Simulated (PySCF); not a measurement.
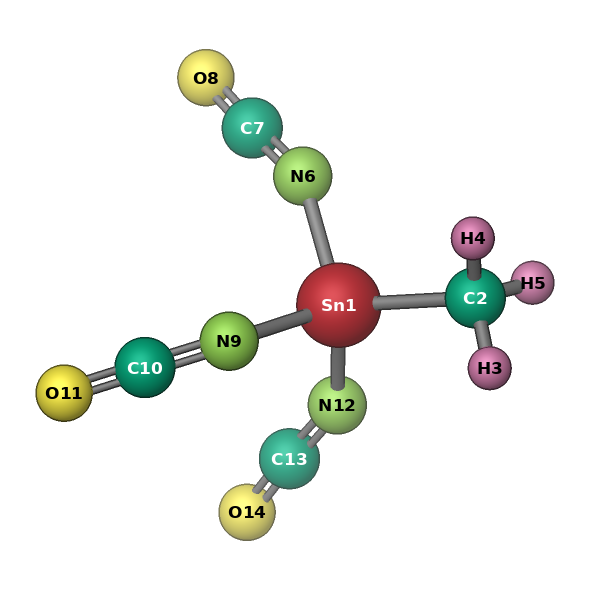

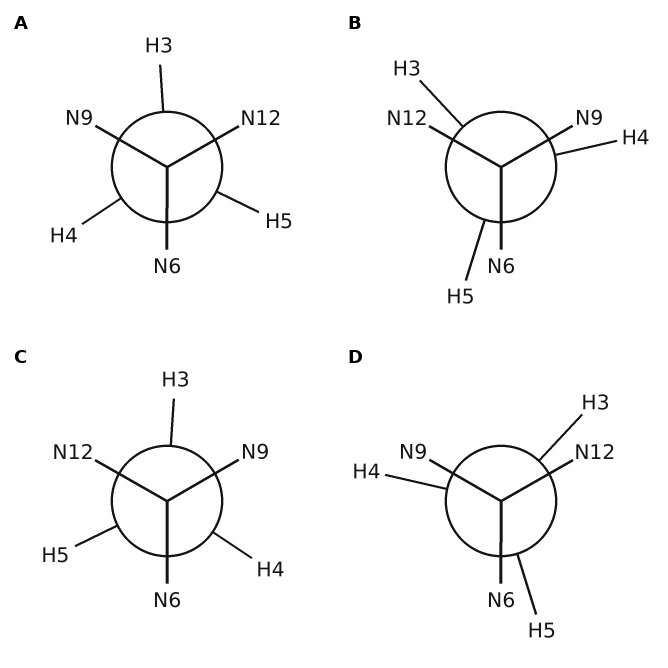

Depth is shown by fading: the farther an atom, the more it takes the colour of the background. Bonds that would overlap in a projection are set slightly apart. The computed structure is the end point of a PBE0-D3(BJ)/def2-SVP optimisation. No frequency run is at hand to confirm it as a minimum.

**Which Newman projection shows the view along Sn1–C2, with Sn1 in front?**

A. The torsion angle N6–Sn1–C2–H3 is 176°, antiperiplanar (anti).

Cost: the PBE0-D3(BJ)/def2-SVP geometry optimisation behind this (14 atoms in its input) took 13 min on one thread of AMD EPYC, with a peak memory of 0.79 GiB. The host was shared, so the time is rough.
